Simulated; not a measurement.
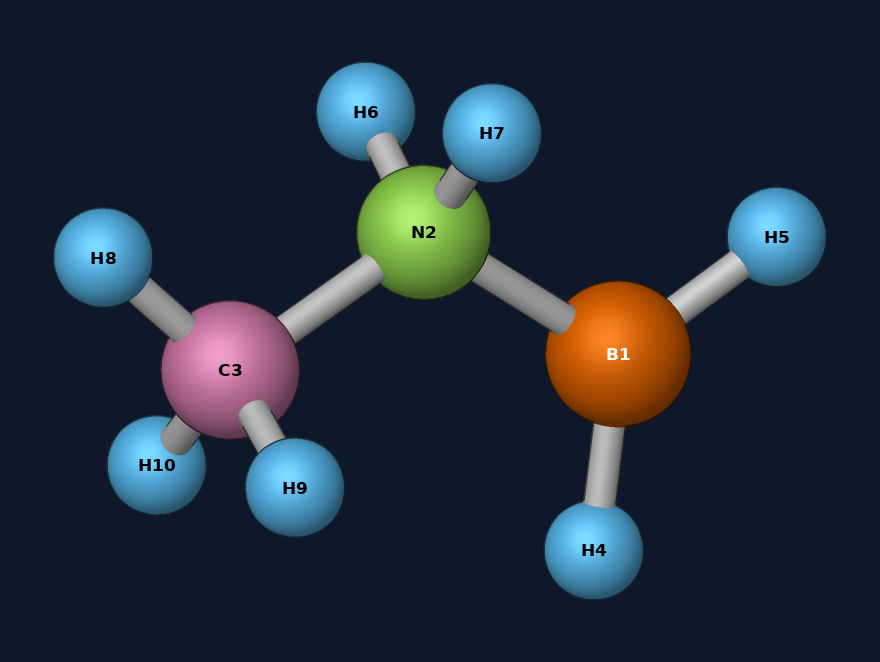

The questions are on Mulliken charges. The species has charge +1 and is a spin singlet. The geometry was computed by an optimisation with PBE-D4/def2-SVP. No frequency run is at hand to confirm it as a minimum. Method: RKS PBE-D4/def2-SVP.

Question: Which atom carries the highest charge (most positive or least negative)?

Answer: H6, H7 (0.22 e).

Question: And the lowest?

Answer: N2 (−0.06 e).

List the Mulliken charges.

```
atom  value (e)
  B1       0.07
  N2      −0.06
  C3      −0.01
  H4       0.09
  H5       0.11
  H6       0.22
  H7       0.22
  H8       0.12
  H9       0.12
 H10       0.12
```

Mulliken values depend strongly on the basis set and can even reverse the polarity of a bond.

Run time: the run behind this (10 atoms in its input) took 13 s on 2 threads of Arm Neoverse V2. The host was shared with other jobs. The program was a development build.
